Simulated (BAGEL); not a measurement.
# UHF/STO-3G (density fitting with qzvpp-jkfit) run of GeH3S (SMILES [S][GeH3])

Aim: the vertical ionisation energy of GeH3S at UHF/STO-3G (density fitting with qzvpp-jkfit), from 2 runs. 

Program for the calculation: BAGEL 1.2.2.

1 further run of the same task is left out (set aside as unsound or not needed).

## (1) The structure to begin with

The species is GeH3S (5 atoms), meant as a doublet with charge 0. SMILES: `[S][GeH3]`. The shape is that of a PBE0-D4/def2-TZVP optimisation.

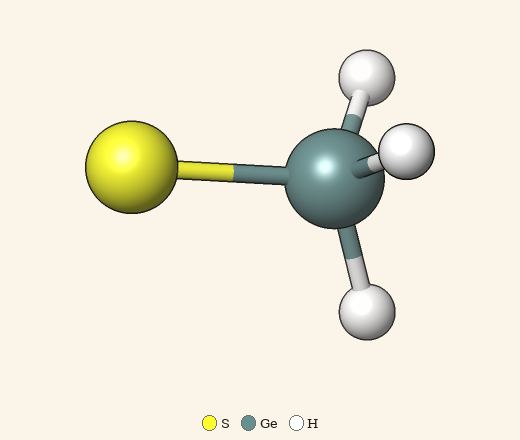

The structure, seen from a chosen angle (sulfur yellow, germanium teal, hydrogen white).

## (2) The energy at UHF/STO-3G (density fitting with qzvpp-jkfit)

calc.json

```json
{ "bagel": [

{
  "title": "molecule",
  "basis": "sto-3g",
  "df_basis": "qzvpp-jkfit",
  "angstrom": true,
  "geometry": [
    { "atom": "S", "xyz": [    1.402000,   -0.324400,    1.480500 ] },
    { "atom": "Ge", "xyz": [   -0.107800,    0.003300,   -0.099700 ] },
    { "atom": "H", "xyz": [   -1.018500,    1.187500,    0.257300 ] },
    { "atom": "H", "xyz": [    0.717800,    0.325900,   -1.356400 ] },
    { "atom": "H", "xyz": [   -0.943600,   -1.265900,   -0.323200 ] }
  ]
},
{
  "title": "uhf",
  "nopen": 1
},
{
  "title": "print",
  "file": "orbitals.molden",
  "orbitals": true
}

]}
```

Launch:

```console
$ BAGEL_NUM_THREADS=1 BAGEL calc.json > calc.out
```

Standard output:

```text
* using 1 threads per process

  ===============================================================
  ===============================================================

  *** Geometry ***

  { "atom" : "S", "xyz" : [      2.649396,     -0.613027,      2.797740 ] },
  { "atom" : "Ge", "xyz" : [     -0.203712,      0.006236,     -0.188406 ] },
  { "atom" : "H", "xyz" : [     -1.924686,      2.244050,      0.486227 ] },
  { "atom" : "H", "xyz" : [      1.356445,      0.615862,     -2.563225 ] },
  { "atom" : "H", "xyz" : [     -1.783146,     -2.392204,     -0.610759 ] },

  Number of auxiliary basis functions:      448

  Since a DF basis is specified, we compute 2- and 3-index integrals:
    o Being stored without compression. Storage requirement is 0.003 GB

  Number of basis functions:       30
  Number of electrons      :       51

    * METHOD: MOLECULE                             0.14

  *** Open-shell HF ***

  === Nuclear Repulsion ===
   164.5744073843

      * DIIS with orbital gradients will be used.

  === UHF iteration (sto-3g) ===
      0      -2446.64417148          0.01492539           0.04
      1      -2446.67625401          0.00308070           0.04
      2      -2446.67813961          0.00093310           0.04
      3      -2446.67838989          0.00010713           0.04
      4      -2446.67841075          0.00003206           0.04
      5      -2446.67841983          0.00001662           0.04
      6      -2446.67842312          0.00000272           0.04
      7      -2446.67842310          0.00000081           0.04
      8      -2446.67842313          0.00000043           0.04
      9      -2446.67842314          0.00000020           0.04
     10      -2446.67842314          0.00000004           0.04
     11      -2446.67842314          0.00000001           0.04
    * SCF iteration converged.

    * S^2 (UHF) is 0.7541

    * Permanent dipole moment:
           (    0.228353,    -0.041365,     0.204413) a.u.

    * METHOD: UHF                                  0.54

    * METHOD: PRINT                                0.00

  ===============================================================
```

Run time: 0.8 s. Hardware: 1 thread of Arm Neoverse V1, shared host; peak memory 0.081 GiB.

## (3) The singlet cation

input.json

```json
{ "bagel": [

{
  "title": "molecule",
  "basis": "sto-3g",
  "df_basis": "qzvpp-jkfit",
  "angstrom": true,
  "geometry": [
    { "atom": "S", "xyz": [    1.402000,   -0.324400,    1.480500 ] },
    { "atom": "Ge", "xyz": [   -0.107800,    0.003300,   -0.099700 ] },
    { "atom": "H", "xyz": [   -1.018500,    1.187500,    0.257300 ] },
    { "atom": "H", "xyz": [    0.717800,    0.325900,   -1.356400 ] },
    { "atom": "H", "xyz": [   -0.943600,   -1.265900,   -0.323200 ] }
  ]
},
{
  "title": "hf",
  "charge": 1
},
{
  "title": "print",
  "file": "orbitals.molden",
  "orbitals": true
}

]}
```

Launch:

```console
$ BAGEL_NUM_THREADS=1 BAGEL input.json > input.out
```

Standard output:

```text
* using 1 threads per process

  ===============================================================
  ===============================================================

  *** Geometry ***

  { "atom" : "S", "xyz" : [      2.649396,     -0.613027,      2.797740 ] },
  { "atom" : "Ge", "xyz" : [     -0.203712,      0.006236,     -0.188406 ] },
  { "atom" : "H", "xyz" : [     -1.924686,      2.244050,      0.486227 ] },
  { "atom" : "H", "xyz" : [      1.356445,      0.615862,     -2.563225 ] },
  { "atom" : "H", "xyz" : [     -1.783146,     -2.392204,     -0.610759 ] },

  Number of auxiliary basis functions:      448

  Since a DF basis is specified, we compute 2- and 3-index integrals:
    o Being stored without compression. Storage requirement is 0.003 GB

  Number of basis functions:       30
  Number of electrons      :       51

    * METHOD: MOLECULE                             0.13

  *** RHF ***

  === Nuclear Repulsion ===
   164.5744073843

      * DIIS with orbital gradients will be used.

  === RHF iteration (sto-3g) ===
      0      -2446.37088077          0.00617606           0.02
      1      -2446.39144065          0.00170240           0.02
      2      -2446.39334632          0.00056121           0.02
      3      -2446.39359224          0.00010482           0.02
      4      -2446.39360104          0.00001741           0.02
      5      -2446.39360130          0.00000688           0.02
      6      -2446.39360135          0.00000477           0.02
      7      -2446.39360140          0.00000192           0.02
      8      -2446.39360140          0.00000028           0.02
      9      -2446.39360140          0.00000008           0.02
     10      -2446.39360140          0.00000002           0.02
     11      -2446.39360140          0.00000001           0.02
    * SCF iteration converged.

    * Permanent dipole moment:
           (   -0.750737,     0.153751,    -0.746818) a.u.

    * METHOD: HF                                   0.30

    * METHOD: PRINT                                0.00

  ===============================================================
```

Run time: 0.56 s. Hardware: 1 thread of Arm Neoverse V1, shared host; peak memory 0.081 GiB.

## (4) What came out

At UHF/STO-3G (density fitting with qzvpp-jkfit):

```
                                          quantity           value
                       doublet GeH3S: total energy  -2446.67842 Eh
                      doublet GeH3S: dipole moment          0.79 D
                               doublet GeH3S: ⟨S²⟩           0.754
                      singlet cation: total energy  -2446.39360 Eh
                       singlet cation: HOMO energy       -16.42 eV
                       singlet cation: LUMO energy        -6.61 eV
                     singlet cation: HOMO–LUMO gap         9.81 eV
vertical ionisation energy (to the singlet cation)        7.750 eV
```

In words: The vertical ionisation energy comes to 7.75 eV (748 kJ/mol). Only the singlet of the ionised species was computed; a triplet could lie lower. In a minimal basis such a difference can be off by several eV, whatever the method.
